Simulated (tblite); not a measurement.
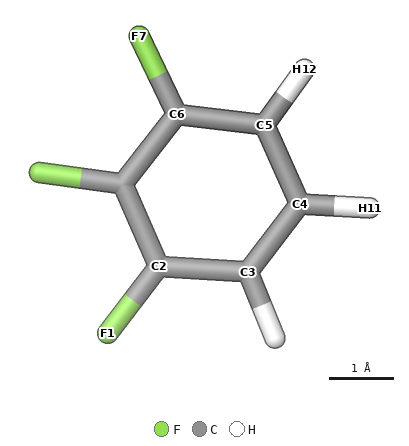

The starting structure (stick view, seen on its broad side; atoms are numbered from 1 in the order of the input). Bond lengths as drawn: C–C 1.34 to 1.42 Å, C–F 1.32 to 1.36 Å and C–H 1.08 to 1.12 Å.

## C₆H₃F₃: geometry relaxation

- system: C₆H₃F₃ (1,2,3-trifluorobenzene), SMILES Fc1cccc(F)c1F
- method: GFN2-xTB geometry optimisation, gas phase (tblite 0.8.0)

What the program printed:
```
step      E/eV     max force
  0    -776.69582    3.943
  1    -776.82737    1.907
  2    -776.87460    0.375
  3    -776.88532    0.380
  4    -776.89638    0.314
  5    -776.90036    0.153
  6    -776.90244    0.122
  7    -776.90426    0.134
  8    -776.90542    0.092
  9    -776.90581    0.039
 10    -776.90596    0.033
 11    -776.90611    0.051
 12    -776.90622    0.041
 13    -776.90627    0.014
 14    -776.90628    0.009
```

Trajectory as extended XYZ (Å, eV, eV/Å), 15 frames, from step=0 to step=14:
```
12
Properties=species:S:1:pos:R:3:forces:R:3 step=0 energy=-776.69582
F    -2.2128    1.5699    0.0429   -0.4680  -0.0300  -0.0390
C    -1.1550    0.7786   -0.0004    1.9780  -0.7130   0.2800
C    -1.2238   -0.6232   -0.0491   -3.7490   1.2060  -0.1880
C    -0.1504   -1.4254   -0.0992    0.8740  -1.6100   0.1790
C     1.0898   -0.8668   -0.0170    1.5620   0.5780  -0.1890
C     1.2390    0.5099    0.0381    0.5300   0.2490   0.1390
F     2.4637    1.1077    0.0864   -0.5450  -0.6220  -0.0170
C     0.1386    1.3510    0.0781   -1.1020  -0.8710  -0.2560
F     0.3044    2.6570    0.1445    0.0120   0.7580   0.0450
H    -2.2598   -1.0527   -0.0860    1.0180   0.4040   0.0230
H    -0.2000   -2.5211   -0.1432   -0.3050   0.6360  -0.0100
H     1.9685   -1.4863   -0.0472    0.1960   0.0140   0.0330
12
Properties=species:S:1:pos:R:3:forces:R:3 step=1 energy=-776.82737
F    -2.2195    1.5695    0.0423    0.3560  -0.3920  -0.0500
C    -1.1267    0.7684    0.0036   -0.8370  -0.0770   0.1860
C    -1.2773   -0.6059   -0.0518    1.1950  -0.8900  -0.1950
C    -0.1379   -1.4484   -0.0966   -0.7740   1.7150   0.3080
C     1.1122   -0.8585   -0.0197   -0.1870  -0.1540  -0.2050
C     1.2466    0.5134    0.0401   -0.0690   0.2770   0.0910
F     2.4559    1.0989    0.0861   -0.1120  -0.2700   0.0080
C     0.1229    1.3386    0.0744    0.8320   0.3760  -0.0910
F     0.3045    2.6678    0.1452   -0.1990  -0.1520  -0.0100
H    -2.2453   -1.0469   -0.0856   -0.5020  -0.0440  -0.0270
H    -0.2044   -2.5120   -0.1434   -0.2610  -0.2520  -0.0350
H     1.9713   -1.4861   -0.0467    0.5570  -0.1370   0.0200
12
Properties=species:S:1:pos:R:3:forces:R:3 step=2 energy=-776.87460
F    -2.2162    1.5654    0.0418    0.1410  -0.2740  -0.0370
C    -1.1335    0.7670    0.0058   -0.0060  -0.0900   0.1640
C    -1.2684   -0.6140   -0.0539    0.0980  -0.1260  -0.1210
C    -0.1451   -1.4322   -0.0933   -0.0710   0.3120   0.1920
C     1.1117   -0.8596   -0.0220    0.0170   0.0740  -0.1520
C     1.2464    0.5165    0.0412    0.0170  -0.0650   0.0520
F     2.4543    1.0955    0.0862    0.0560  -0.1850   0.0140
C     0.1304    1.3416    0.0733    0.0030   0.0730  -0.0980
F     0.3025    2.6669    0.1451   -0.1490   0.0220  -0.0030
H    -2.2495   -1.0470   -0.0859   -0.2230   0.0100  -0.0240
H    -0.2074   -2.5141   -0.1438   -0.2360   0.2920  -0.0050
H     1.9772   -1.4875   -0.0464    0.3520  -0.0410   0.0170
12
Properties=species:S:1:pos:R:3:forces:R:3 step=3 energy=-776.88532
F    -2.2136    1.5601    0.0410    0.0210  -0.1830  -0.0250
C    -1.1334    0.7649    0.0090    0.1330  -0.0830   0.1100
C    -1.2676   -0.6165   -0.0564   -0.1680   0.0540  -0.0580
C    -0.1467   -1.4258   -0.0895    0.1030  -0.0300   0.1110
C     1.1127   -0.8581   -0.0250    0.1550  -0.0500  -0.1010
C     1.2469    0.5158    0.0423   -0.0090   0.0030   0.0240
F     2.4549    1.0916    0.0864    0.1070  -0.1390   0.0160
C     0.1307    1.3428    0.0713   -0.0450  -0.0320  -0.0650
F     0.2997    2.6676    0.1451   -0.1360   0.0420  -0.0050
H    -2.2534   -1.0466   -0.0863   -0.1140   0.0310  -0.0260
H    -0.2120   -2.5088   -0.1439   -0.2090   0.3170   0.0070
H     1.9842   -1.4884   -0.0461    0.1610   0.0690   0.0120
12
Properties=species:S:1:pos:R:3:forces:R:3 step=4 energy=-776.89638
F    -2.2104    1.5501    0.0397   -0.1070  -0.0440  -0.0020
C    -1.1310    0.7604    0.0151    0.1510  -0.0520   0.0070
C    -1.2703   -0.6186   -0.0604   -0.2050   0.1640   0.0420
C    -0.1467   -1.4179   -0.0827    0.2200  -0.2230  -0.0130
C     1.1181   -0.8587   -0.0307    0.0730  -0.0070   0.0000
C     1.2471    0.5164    0.0441    0.0570  -0.0780  -0.0310
F     2.4576    1.0838    0.0871    0.1460  -0.0570   0.0180
C     0.1316    1.3434    0.0677   -0.0690  -0.0640   0.0030
F     0.2933    2.6692    0.1449   -0.1190   0.0210  -0.0110
H    -2.2602   -1.0454   -0.0874   -0.0100   0.0420  -0.0290
H    -0.2221   -2.4966   -0.1439   -0.1560   0.1740   0.0180
H     1.9953   -1.4874   -0.0455    0.0190   0.1250  -0.0030
12
Properties=species:S:1:pos:R:3:forces:R:3 step=5 energy=-776.90036
F    -2.2104    1.5445    0.0390   -0.1090  -0.0020   0.0080
C    -1.1287    0.7575    0.0180    0.0600   0.0300  -0.0360
C    -1.2728   -0.6182   -0.0616   -0.0550   0.0440   0.0750
C    -0.1440   -1.4156   -0.0796    0.0530  -0.1300  -0.0600
C     1.1209   -0.8587   -0.0333    0.0750  -0.0480   0.0420
C     1.2484    0.5153    0.0443    0.0600   0.0320  -0.0420
F     2.4612    1.0791    0.0877    0.1190  -0.0390   0.0150
C     0.1320    1.3432    0.0661    0.0070  -0.0840   0.0320
F     0.2881    2.6699    0.1446   -0.1010  -0.0040  -0.0140
H    -2.2641   -1.0442   -0.0885    0.0410   0.0480  -0.0270
H    -0.2295   -2.4890   -0.1436   -0.1140   0.0200   0.0170
H     2.0014   -1.4852   -0.0452   -0.0350   0.1340  -0.0100
12
Properties=species:S:1:pos:R:3:forces:R:3 step=6 energy=-776.90244
F    -2.2120    1.5415    0.0388   -0.0610   0.0030   0.0110
C    -1.1272    0.7568    0.0189   -0.0350   0.0190  -0.0470
C    -1.2738   -0.6180   -0.0610    0.0490   0.0110   0.0720
C    -0.1428   -1.4155   -0.0790    0.0020  -0.0130  -0.0610
C     1.1234   -0.8596   -0.0340   -0.0350   0.0210   0.0500
C     1.2501    0.5155    0.0438    0.0710  -0.0050  -0.0390
F     2.4650    1.0759    0.0883    0.0870  -0.0270   0.0110
C     0.1327    1.3418    0.0659    0.0330  -0.0120   0.0400
F     0.2837    2.6701    0.1442   -0.0810  -0.0310  -0.0150
H    -2.2656   -1.0428   -0.0895    0.0500   0.0420  -0.0220
H    -0.2353   -2.4852   -0.1432   -0.0850  -0.0860   0.0120
H     2.0043   -1.4819   -0.0453    0.0060   0.0800  -0.0130
12
Properties=species:S:1:pos:R:3:forces:R:3 step=7 energy=-776.90426
F    -2.2146    1.5390    0.0388   -0.0020  -0.0040   0.0110
C    -1.1266    0.7565    0.0187   -0.0640   0.0310  -0.0330
C    -1.2738   -0.6173   -0.0589    0.1160  -0.0450   0.0400
C    -0.1413   -1.4159   -0.0798   -0.0850   0.0640  -0.0370
C     1.1243   -0.8596   -0.0334   -0.0520   0.0190   0.0340
C     1.2530    0.5152    0.0425    0.0240   0.0450  -0.0150
F     2.4700    1.0728    0.0890    0.0400  -0.0300   0.0050
C     0.1338    1.3406    0.0665    0.0440   0.0040   0.0270
F     0.2783    2.6696    0.1436   -0.0500  -0.0230  -0.0120
H    -2.2657   -1.0408   -0.0908    0.0480   0.0300  -0.0130
H    -0.2419   -2.4839   -0.1426   -0.0480  -0.1250   0.0070
H     2.0068   -1.4775   -0.0456    0.0280   0.0330  -0.0130
12
Properties=species:S:1:pos:R:3:forces:R:3 step=8 energy=-776.90542
F    -2.2167    1.5374    0.0391    0.0380  -0.0080   0.0080
C    -1.1267    0.7569    0.0177   -0.0480   0.0050  -0.0100
C    -1.2725   -0.6171   -0.0567    0.0850  -0.0270   0.0020
C    -0.1413   -1.4164   -0.0812   -0.0600   0.0480  -0.0050
C     1.1244   -0.8594   -0.0323   -0.0580   0.0300   0.0080
C     1.2554    0.5159    0.0413   -0.0040   0.0160   0.0080
F     2.4745    1.0702    0.0896   -0.0010  -0.0290   0.0000
C     0.1348    1.3394    0.0675    0.0170   0.0460   0.0090
F     0.2737    2.6689    0.1429   -0.0230  -0.0060  -0.0080
H    -2.2646   -1.0387   -0.0920    0.0330   0.0150  -0.0050
H    -0.2474   -2.4850   -0.1420   -0.0160  -0.0910   0.0040
H     2.0087   -1.4736   -0.0461    0.0360   0.0010  -0.0110
12
Properties=species:S:1:pos:R:3:forces:R:3 step=9 energy=-776.90581
F    -2.2171    1.5370    0.0394    0.0330  -0.0030   0.0060
C    -1.1270    0.7572    0.0171    0.0030   0.0010   0.0050
C    -1.2712   -0.6169   -0.0557    0.0330  -0.0120  -0.0160
C    -0.1418   -1.4168   -0.0820   -0.0210   0.0030   0.0100
C     1.1237   -0.8589   -0.0316   -0.0230   0.0050  -0.0050
C     1.2562    0.5163    0.0410   -0.0290   0.0130   0.0170
F     2.4761    1.0689    0.0898   -0.0120  -0.0270  -0.0020
C     0.1351    1.3396    0.0681   -0.0030   0.0260  -0.0030
F     0.2717    2.6687    0.1425   -0.0100   0.0220  -0.0050
H    -2.2634   -1.0377   -0.0924    0.0190   0.0070  -0.0020
H    -0.2494   -2.4868   -0.1417   -0.0030  -0.0390   0.0040
H     2.0096   -1.4720   -0.0465    0.0140   0.0050  -0.0090
12
Properties=species:S:1:pos:R:3:forces:R:3 step=10 energy=-776.90596
F    -2.2166    1.5370    0.0396    0.0200   0.0010   0.0050
C    -1.1270    0.7573    0.0170    0.0190  -0.0060   0.0080
C    -1.2704   -0.6170   -0.0557   -0.0010   0.0060  -0.0170
C    -0.1423   -1.4172   -0.0822    0.0090  -0.0300   0.0110
C     1.1230   -0.8587   -0.0314   -0.0020  -0.0030  -0.0070
C     1.2558    0.5167    0.0412   -0.0230  -0.0040   0.0150
F     2.4763    1.0681    0.0898   -0.0150  -0.0240  -0.0010
C     0.1351    1.3401    0.0682   -0.0080   0.0230  -0.0040
F     0.2710    2.6691    0.1423   -0.0080   0.0280  -0.0040
H    -2.2625   -1.0373   -0.0926    0.0080   0.0030  -0.0020
H    -0.2500   -2.4881   -0.1415    0.0010  -0.0070   0.0050
H     2.0099   -1.4714   -0.0468   -0.0020   0.0140  -0.0070
12
Properties=species:S:1:pos:R:3:forces:R:3 step=11 energy=-776.90611
F    -2.2158    1.5369    0.0399    0.0020   0.0060   0.0040
C    -1.1266    0.7573    0.0170    0.0330  -0.0030   0.0070
C    -1.2696   -0.6170   -0.0560   -0.0220   0.0100  -0.0130
C    -0.1425   -1.4180   -0.0820    0.0290  -0.0410   0.0080
C     1.1224   -0.8585   -0.0315    0.0090  -0.0130  -0.0060
C     1.2551    0.5169    0.0417   -0.0170  -0.0100   0.0090
F     2.4762    1.0668    0.0898   -0.0110  -0.0170   0.0000
C     0.1349    1.3411    0.0683   -0.0080   0.0070  -0.0040
F     0.2702    2.6700    0.1420   -0.0050   0.0300  -0.0030
H    -2.2616   -1.0368   -0.0928   -0.0020   0.0000  -0.0030
H    -0.2504   -2.4895   -0.1412    0.0040   0.0140   0.0050
H     2.0102   -1.4706   -0.0472   -0.0120   0.0200  -0.0060
12
Properties=species:S:1:pos:R:3:forces:R:3 step=12 energy=-776.90622
F    -2.2149    1.5368    0.0402   -0.0080   0.0060   0.0030
C    -1.1259    0.7573    0.0172    0.0210  -0.0050   0.0030
C    -1.2689   -0.6170   -0.0566   -0.0240   0.0110  -0.0040
C    -0.1425   -1.4191   -0.0817    0.0230  -0.0340   0.0020
C     1.1219   -0.8586   -0.0316    0.0150  -0.0100  -0.0010
C     1.2541    0.5170    0.0423   -0.0030  -0.0140   0.0010
F     2.4760    1.0652    0.0899   -0.0050  -0.0100   0.0020
C     0.1349    1.3422    0.0682    0.0000   0.0020   0.0000
F     0.2692    2.6714    0.1417   -0.0020   0.0170  -0.0030
H    -2.2609   -1.0364   -0.0931   -0.0100  -0.0020  -0.0040
H    -0.2510   -2.4906   -0.1409    0.0070   0.0200   0.0050
H     2.0105   -1.4694   -0.0477   -0.0130   0.0180  -0.0050
12
Properties=species:S:1:pos:R:3:forces:R:3 step=13 energy=-776.90627
F    -2.2146    1.5367    0.0404   -0.0070   0.0030   0.0020
C    -1.1254    0.7571    0.0174    0.0090   0.0020   0.0000
C    -1.2687   -0.6171   -0.0569   -0.0140   0.0010   0.0010
C    -0.1423   -1.4198   -0.0815    0.0110  -0.0070  -0.0010
C     1.1218   -0.8587   -0.0317    0.0020  -0.0060   0.0020
C     1.2537    0.5168    0.0426    0.0010  -0.0050  -0.0020
F     2.4758    1.0641    0.0899    0.0010  -0.0050   0.0030
C     0.1350    1.3428    0.0682    0.0000  -0.0040   0.0020
F     0.2686    2.6723    0.1415    0.0010   0.0060  -0.0030
H    -2.2609   -1.0362   -0.0933   -0.0080  -0.0010  -0.0040
H    -0.2513   -2.4909   -0.1406    0.0080   0.0080   0.0040
H     2.0107   -1.4686   -0.0480   -0.0040   0.0090  -0.0040
12
Properties=species:S:1:pos:R:3:forces:R:3 step=14 energy=-776.90628
F    -2.2146    1.5367    0.0405   -0.0020   0.0000   0.0020
C    -1.1252    0.7571    0.0174   -0.0030  -0.0020  -0.0010
C    -1.2688   -0.6171   -0.0570   -0.0020   0.0010   0.0020
C    -0.1421   -1.4199   -0.0814   -0.0050   0.0010  -0.0010
C     1.1218   -0.8589   -0.0317    0.0010   0.0010   0.0030
C     1.2536    0.5167    0.0427    0.0010  -0.0020  -0.0020
F     2.4758    1.0638    0.0900    0.0020  -0.0040   0.0020
C     0.1351    1.3429    0.0682    0.0030   0.0000   0.0020
F     0.2684    2.6725    0.1414    0.0020  -0.0010  -0.0030
H    -2.2610   -1.0362   -0.0934   -0.0060  -0.0010  -0.0040
H    -0.2513   -2.4908   -0.1405    0.0080   0.0010   0.0040
H     2.0107   -1.4683   -0.0482    0.0010   0.0040  -0.0040
```

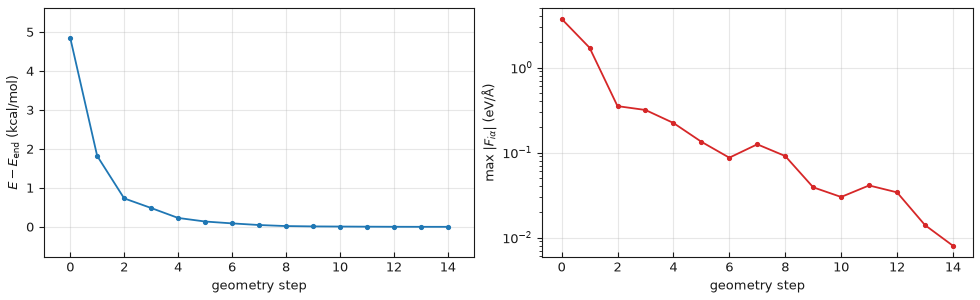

Progress of the relaxation, step by step (steps are counted from 0).

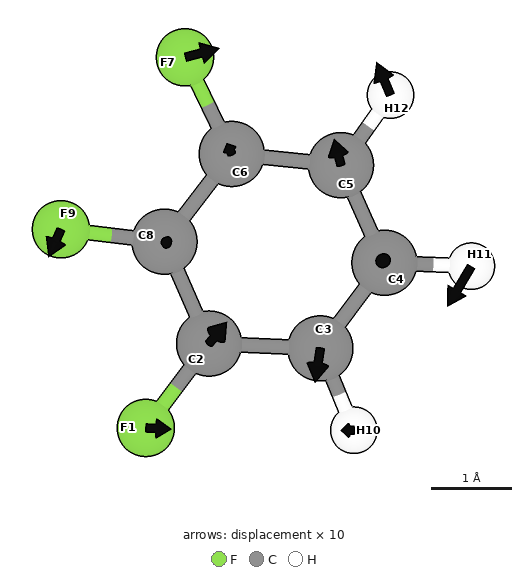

The starting structure with the displacements as black arrows, magnified 10 times (ball-and-stick view, seen on its broad side). The two geometries are laid on each other by the best rigid fit. The largest move after the best rigid fit is that of H11, 0.060 Å. By element the largest moves are H 0.060 Å, C 0.046 Å, F 0.046 Å. Distances before and after: C3–H10 1.122 → 1.078 Å, C3–C4 1.341 → 1.384 Å, C2–C8 1.417 → 1.391 Å, C6–F7 1.364 → 1.340 Å. Among the angles that change: C3–C4–H11 124.2° → 119.7°, C2–C3–C4 124.0° → 119.5°, F1–C2–C3 124.0° → 119.6°. After 14 geometry steps the energy has fallen by 4.85 kcal/mol. Largest force component: 3.7 eV/Å at the start, 0.008 eV/Å at the end. (Atoms are counted from 1 in the order of the input.)

This output came from the following input.

The input:
```
{"job": {"kind": "relax", "xc": "GFN2-xTB", "basis": "xTB"}, "charge": 0, "multiplicity": 1}
F     -2.212800     1.569900     0.042900
C     -1.155000     0.778600    -0.000400
C     -1.223800    -0.623200    -0.049100
C     -0.150400    -1.425400    -0.099200
C      1.089800    -0.866800    -0.017000
C      1.239000     0.509900     0.038100
F      2.463700     1.107700     0.086400
C      0.138600     1.351000     0.078100
F      0.304400     2.657000     0.144500
H     -2.259800    -1.052700    -0.086000
H     -0.200000    -2.521100    -0.143200
H      1.968500    -1.486300    -0.047200
```

The first line tells a small driver script what to run in tblite; the rest is the geometry in Å.

Launched with:
```bash
OMP_NUM_THREADS=1 python <driver script> task.json out
```

Results in brief:

```json
{"quantity": "outcome", "value": "converged"}
{"quantity": "total energy", "value": "−776.9063 eV"}
{"quantity": "hardware", "value": "1 CPU thread, shared host"}
{"quantity": "peak memory", "value": "0.19 GiB"}
```

Cost: the GFN2-xTB geometry optimisation behind this (12 atoms in its input) took 0.06 s of wall time on one thread of Arm Neoverse V2. The machine was shared, so the time is rough.
